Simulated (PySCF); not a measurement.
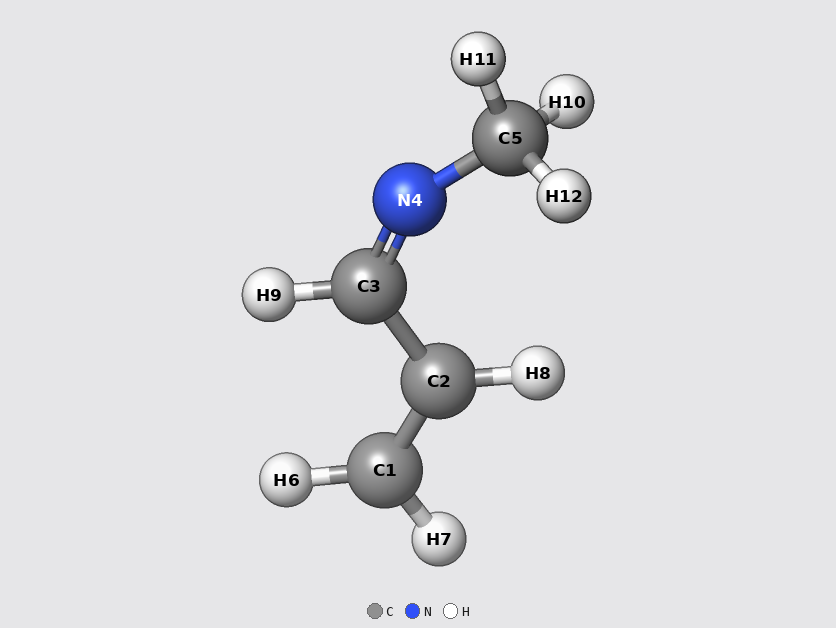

State: charge +1, doublet. The geometry was computed by an optimisation with GFN2-xTB. No frequency run is at hand to confirm it as a minimum. Method: UKS B3LYP, pcH-1 on C H N, non-relativistic (PySCF 2.14.0). Fermi-contact and spin-dipolar terms alone, no spin-orbit part.

Which nucleus has the largest dipolar (anisotropic) hyperfine coupling?

14N at N4: principal values −41.4, −30.8, 72.3 MHz.

List the isotropic and dipolar parts for the nuclei with the largest dipolar parts, one of each equivalent set.

```
atom  isotope  a_iso (MHz)  dipolar part (MHz)
  N4      14N         90.3  −41.4, −30.8, 72.3
  C2      13C         69.7   −11.8, −6.6, 18.4
  C3      13C        −33.6    −18.3, 0.1, 18.2
 H11       1H        203.6   −10.0, −7.9, 17.9
  C5      13C        −14.7   −10.4, −6.3, 16.6
  H9       1H        191.6    −7.9, −5.7, 13.6
 H10       1H         82.9     −7.7, −1.9, 9.5
  C1      13C         −4.7      −9.3, 2.3, 7.0
```

Timing: the PySCF run behind this (12 atoms in its input) took 26 s of wall time on one thread of Arm Neoverse V1, with a peak memory of 0.66 GiB. The host was shared with other jobs.
